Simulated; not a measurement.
# Geometry relaxation, with input and output: C2HF2 (charge −1)

System: C2HF2, charge −1.
Method: r2SCAN/def2-SVP, RKS.

The geometry comes from this level: PBE0-D4/def2-TZVP. Figures and captions count atoms from 1; the log counts them from 0 in places.

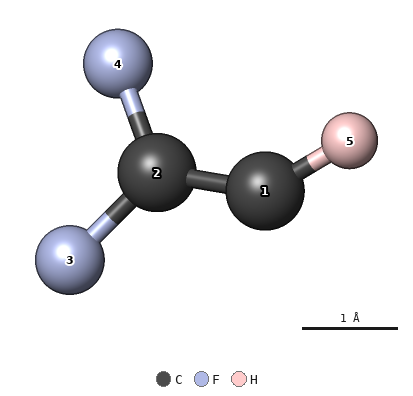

Fig. 1: The input geometry (ball-and-stick view, seen at an oblique angle; atoms are numbered from 1 in the order of the input). Bond lengths as drawn: C–C 1.30 Å, C–F 1.31 to 1.32 Å and C–H 1.07 Å.

Input:
```yaml
crystal:
  periodic: [false, false, false]
  atoms:
    - {symbol: C, position_ang: [-0.028200, 0.912700, -0.014900]}
    - {symbol: C, position_ang: [0.163600, -0.366100, 0.124600]}
    - {symbol: F, position_ang: [1.043800, -0.911700, 0.932500]}
    - {symbol: F, position_ang: [-0.492600, -1.313200, -0.520300]}
    - {symbol: H, position_ang: [-0.636600, 1.604500, -0.563400]}
basis:
  gaussian: {orbitals: def2-SVP}
total_charge: -1
hamiltonian: {xc: r2scan}
relax: {}
```

Launched with:
```bash
dft run run.yaml --threads 1 --pin off --max-ram 3480MiB --events-out events.jsonl --progress --plain --runs-dir runs
```

Output:
```
The last accepted step is kept in runs//last_step.txt (removed where the run ends without a failure and the disk answers)
Functional definition: r2SCAN
  name "r2SCAN"
  parameter k0 = 0.174
  parameter k1 = 0.065
  parameter a1 = 4.9479
  exchange = r2scan_x(k0 = k0, k1 = k1, a1 = a1)
  correlation = r2scan_c
670 factors; their error is unknown
mean field evaluation 1: about -7499.6328 eV, gradient 7.0e1 eV
mean field evaluation 2: about -7423.9003 eV, gradient 1.5e2 eV
mean field evaluation 4: about -7511.2447 eV, gradient 1.4e1 eV
mean field evaluation 8: about -7511.6467 eV, gradient 2.2e-1 eV
mean field evaluation 16: about -7511.6062 eV, gradient 1.1e-4 eV
mean field -7511.60617432 eV, -276.0464353568 hartree, gradient 2.7e-5 eV, S^2 0.000000; 0 other end points of the search recorded, 0 dependent functions left out
the calculation of the forces begins
reference -7511.60617904 eV, -276.0464355302 hartree; 16, 16 occupied and 45, 45 virtual orbitals, 670 factors
relax step   1: F+E_penalty+E_count = -7511.60617432 eV  Δ(F+E_penalty+E_count) = +0.000e0 eV  max|allowed force component| = 5.422e0 eV/Å  Δτ_max = 0.0000 Å  (28 SCF iters, accepted)
these checks for a lower state are left out or cut short: starts, cluster_reference, orbital_swaps, neighbouring_geometries, increment
670 factors; their error is unknown
mean field -7512.08109245 eV, -276.0638882762 hartree, gradient 1.3e-5 eV, S^2 0.000000; 0 other end points of the search recorded, 0 dependent functions left out
the calculation of the forces begins
reference -7512.08109714 eV, -276.0638884485 hartree; 16, 16 occupied and 45, 45 virtual orbitals, 670 factors
relax step   2: F+E_penalty+E_count = -7512.08109245 eV  Δ(F+E_penalty+E_count) = -4.749e-1 eV  max|allowed force component| = 2.789e0 eV/Å  Δτ_max = 0.0633 Å  (30 SCF iters, accepted)
these checks for a lower state are left out or cut short: starts, cluster_reference, orbital_swaps, neighbouring_geometries, increment
670 factors; their error is unknown
mean field evaluation 32: about -7512.3805 eV, gradient 1.2e-5 eV
mean field -7512.38049137 eV, -276.0748909833 hartree, gradient 1.2e-5 eV, S^2 0.000000; 0 other end points of the search recorded, 0 dependent functions left out
the calculation of the forces begins
reference -7512.38049606 eV, -276.0748911558 hartree; 16, 16 occupied and 45, 45 virtual orbitals, 670 factors
relax step   3: F+E_penalty+E_count = -7512.38049137 eV  Δ(F+E_penalty+E_count) = -2.994e-1 eV  max|allowed force component| = 1.639e0 eV/Å  Δτ_max = 0.1769 Å  (37 SCF iters, accepted)
these checks for a lower state are left out or cut short: starts, cluster_reference, orbital_swaps, neighbouring_geometries, increment
670 factors; their error is unknown
mean field -7512.43988331 eV, -276.0770735971 hartree, gradient 1.2e-5 eV, S^2 0.000000; 0 other end points of the search recorded, 0 dependent functions left out
the calculation of the forces begins
reference -7512.43988797 eV, -276.0770737681 hartree; 16, 16 occupied and 45, 45 virtual orbitals, 670 factors
relax step   4: F+E_penalty+E_count = -7512.43988331 eV  Δ(F+E_penalty+E_count) = -5.939e-2 eV  max|allowed force component| = 7.156e-1 eV/Å  Δτ_max = 0.0527 Å  (31 SCF iters, accepted)
these checks for a lower state are left out or cut short: starts, cluster_reference, orbital_swaps, neighbouring_geometries, increment
670 factors; their error is unknown
mean field -7512.45198360 eV, -276.0775182744 hartree, gradient 1.1e-5 eV, S^2 0.000000; 0 other end points of the search recorded, 0 dependent functions left out
the calculation of the forces begins
reference -7512.45198824 eV, -276.0775184452 hartree; 16, 16 occupied and 45, 45 virtual orbitals, 670 factors
relax step   5: F+E_penalty+E_count = -7512.45198360 eV  Δ(F+E_penalty+E_count) = -1.210e-2 eV  max|allowed force component| = 1.177e-1 eV/Å  Δτ_max = 0.0366 Å  (31 SCF iters, accepted)
these checks for a lower state are left out or cut short: starts, cluster_reference, orbital_swaps, neighbouring_geometries, increment
670 factors; their error is unknown
mean field -7512.45327589 eV, -276.0775657651 hartree, gradient 1.1e-5 eV, S^2 0.000000; 0 other end points of the search recorded, 0 dependent functions left out
the calculation of the forces begins
reference -7512.45328054 eV, -276.0775659362 hartree; 16, 16 occupied and 45, 45 virtual orbitals, 670 factors
relax step   6: F+E_penalty+E_count = -7512.45327589 eV  Δ(F+E_penalty+E_count) = -1.292e-3 eV  max|allowed force component| = 1.096e-1 eV/Å  Δτ_max = 0.0216 Å  (31 SCF iters, accepted)
these checks for a lower state are left out or cut short: starts, cluster_reference, orbital_swaps, neighbouring_geometries, increment
670 factors; their error is unknown
mean field -7512.45359134 eV, -276.0775773580 hartree, gradient 1.2e-5 eV, S^2 0.000000; 0 other end points of the search recorded, 0 dependent functions left out
the calculation of the forces begins
reference -7512.45359600 eV, -276.0775775291 hartree; 16, 16 occupied and 45, 45 virtual orbitals, 670 factors
relax step   7: F+E_penalty+E_count = -7512.45359134 eV  Δ(F+E_penalty+E_count) = -3.155e-4 eV  max|allowed force component| = 9.464e-3 eV/Å  Δτ_max = 0.0038 Å  (33 SCF iters, accepted)
670 factors; their error is unknown
mean field evaluation 64: about -7501.2909 eV, gradient 6.7e1 eV
```

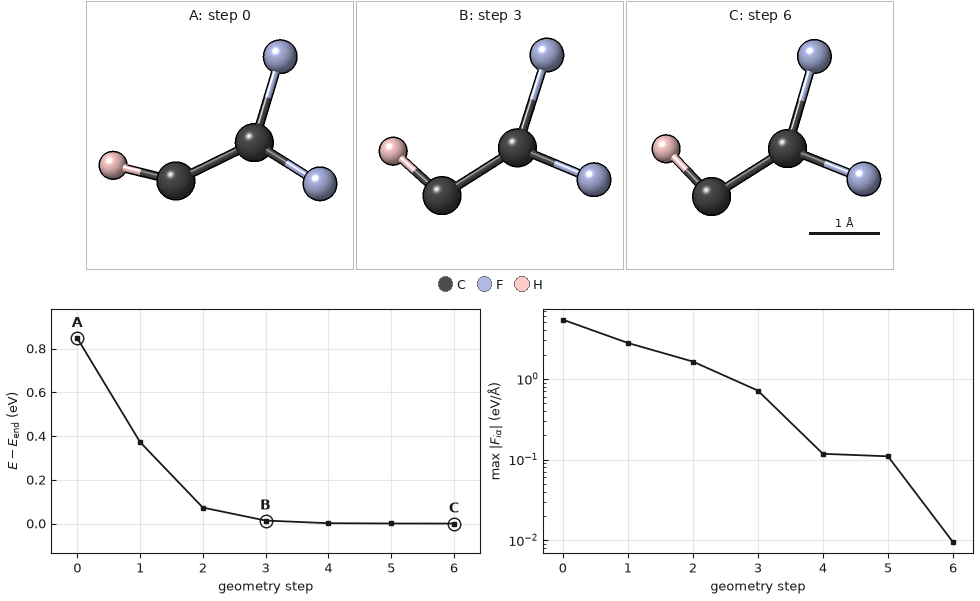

Fig. 2: Frames of the relaxation (ball-and-stick view, seen at a tilt) above the curves, on which the letters mark them (the first geometry is step 0 here and step 1 in the log).

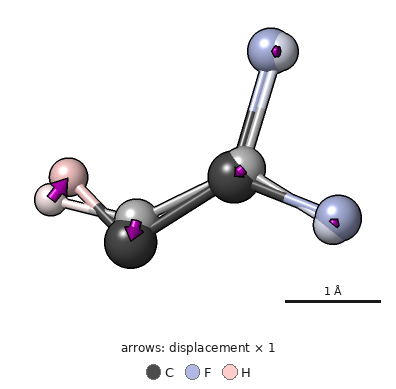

Fig. 3: Start (faint) and end (solid) with the displacements as pink arrows, at true length (ball-and-stick view, seen at a tilt). The two geometries are laid on each other by the best rigid fit. H5 moves most after the best rigid fit: 0.30 Å. By element the largest moves are H 0.30 Å, C 0.24 Å, F 0.09 Å. Among the contacts that change: C2–F4 1.320 → 1.415 Å, C2–F3 1.313 → 1.380 Å, C1–H5 1.072 → 1.115 Å, C1–C2 1.301 → 1.318 Å. Among the angles that change: C2–C1–H5 140.6° → 106.0°, F3–C2–F4 109.6° → 101.3°, C1–C2–F4 125.4° → 131.8°. After 6 geometry steps the energy has fallen by 0.847 eV. Largest force component: 5.4 eV/Å at the start, 0.0095 eV/Å at the end. (Atoms are counted from 1 in the order of the input.)

```
mean field -7512.45359134 eV, -276.0775773580 hartree, gradient 1.3e-5 eV, S^2 0.000000; 1 other end points of the search recorded, 0 dependent functions left out
the calculation of the forces begins
reference -7512.45359600 eV, -276.0775775291 hartree; 16, 16 occupied and 45, 45 virtual orbitals, 670 factors
Total energy: -7512.45359600 eV, -276.0775775291 hartree
Atom 0 at     0.093638     1.079069     0.105579 Å, force     0.004343    -0.000337    -0.003778 eV/Å
Atom 1 at     0.172890    -0.236186     0.137461 Å, force    -0.001994    -0.004556     0.000713 eV/Å
Atom 2 at     1.024948    -0.996286     0.911589 Å, force    -0.009464     0.007113    -0.006101 eV/Å
Atom 3 at    -0.538180    -1.240558    -0.560309 Å, force     0.006420    -0.002968     0.002704 eV/Å
Atom 4 at    -0.703296     1.320162    -0.635820 Å, force     0.000696     0.000748     0.006461 eV/Å
Dipole moment:    -0.106736    -0.860075    -0.127784 e Å
```

Trajectory as extended XYZ (Å, eV, eV/Å), 7 frames, from step=1 to step=7:
```
5
Properties=species:S:1:pos:R:3:forces:R:3 step=1 energy=-7511.60617
C    -0.0282    0.9127   -0.0149    1.8223   1.0344   1.7407
C     0.1636   -0.3661    0.1246   -1.5651   5.4218  -1.2962
F     1.0438   -0.9117    0.9325    1.5620  -2.2001   1.3948
F    -0.4926   -1.3132   -0.5203   -0.9692  -3.8173  -1.0288
H    -0.6366    1.6045   -0.5634   -0.8500  -0.4388  -0.8106
5
Properties=species:S:1:pos:R:3:forces:R:3 step=2 energy=-7512.08109
C     0.0008    0.9610    0.0138    1.2293   0.7114   1.1748
C     0.1605   -0.3275    0.1230   -0.9741   2.7893  -0.8257
F     1.0442   -0.9509    0.9316    0.6230  -1.0013   0.5526
F    -0.4943   -1.3398   -0.5228   -0.4235  -1.7962  -0.4535
H    -0.6612    1.5833   -0.5871   -0.4546  -0.7033  -0.4482
5
Properties=species:S:1:pos:R:3:forces:R:3 step=3 energy=-7512.38049
C     0.0888    1.0636    0.0995   -0.7849   1.1126  -0.7012
C     0.1627   -0.2355    0.1276    0.2359  -1.6389   0.1730
F     1.0248   -1.0148    0.9115   -0.0807   0.5773  -0.0588
F    -0.5106   -1.3117   -0.5370   -0.1765   0.5415  -0.1493
H    -0.7157    1.4246   -0.6431    0.8061  -0.5925   0.7363
5
Properties=species:S:1:pos:R:3:forces:R:3 step=4 energy=-7512.43988
C     0.0885    1.0667    0.0993   -0.1892   0.4211  -0.1611
C     0.1642   -0.2406    0.1301    0.1618  -0.7156   0.1161
F     1.0327   -0.9931    0.9191   -0.2651   0.1715  -0.2381
F    -0.5337   -1.2818   -0.5580    0.1358   0.3179   0.1408
H    -0.7017    1.3750   -0.6320    0.1567  -0.1948   0.1424
5
Properties=species:S:1:pos:R:3:forces:R:3 step=5 energy=-7512.45198
C     0.0904    1.0758    0.1013    0.0898  -0.0172   0.0661
C     0.1732   -0.2383    0.1321   -0.0211  -0.1177   0.0482
F     1.0258   -0.9944    0.9157   -0.0708   0.0546  -0.0913
F    -0.5374   -1.2554   -0.5595    0.0693   0.1068   0.0501
H    -0.7020    1.3385   -0.6311   -0.0671  -0.0265  -0.0731
5
Properties=species:S:1:pos:R:3:forces:R:3 step=6 energy=-7512.45328
C     0.0953    1.0782    0.1059   -0.0191   0.1096  -0.0136
C     0.1716   -0.2353    0.1362    0.0343  -0.0921   0.0294
F     1.0230   -0.9935    0.9105    0.0303  -0.0439   0.0265
F    -0.5377   -1.2403   -0.5603   -0.0191  -0.0067  -0.0179
H    -0.7022    1.3171   -0.6338   -0.0264   0.0331  -0.0245
5
Properties=species:S:1:pos:R:3:forces:R:3 step=7 energy=-7512.45359
C     0.0936    1.0791    0.1056    0.0043  -0.0003  -0.0038
C     0.1729   -0.2362    0.1375   -0.0020  -0.0046   0.0007
F     1.0249   -0.9963    0.9116   -0.0095   0.0071  -0.0061
F    -0.5382   -1.2406   -0.5603    0.0064  -0.0030   0.0027
H    -0.7033    1.3202   -0.6358    0.0007   0.0007   0.0065
```

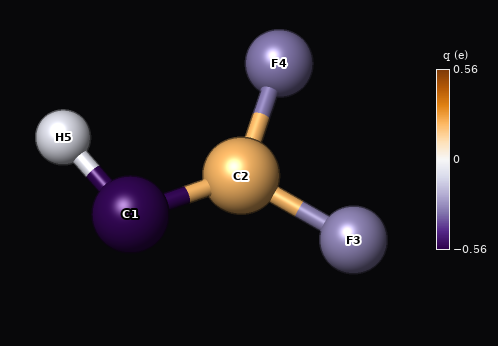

Fig. 4: Mulliken charges, as the colour of each atom (ball-and-stick view, seen at a tilt; atoms are numbered from 1 in the order of the input). By element: C −0.54 to +0.22, F −0.32 to −0.29 and H −0.07 e.

Results in brief:

```json
{"quantity": "outcome", "value": "converged"}
{"quantity": "total energy", "value": "−276.077578 hartree"}
{"quantity": "basis functions", "value": "61"}
{"quantity": "largest force", "value": "0.013 eV/Å"}
{"quantity": "SCF solution under orbital rotations", "value": "stable"}
{"quantity": "hardware", "value": "1 thread of Arm Neoverse V1, 24 GiB of memory available, shared host"}
{"quantity": "wall time", "value": "17 s"}
{"quantity": "peak memory", "value": "0.11 GiB"}
```
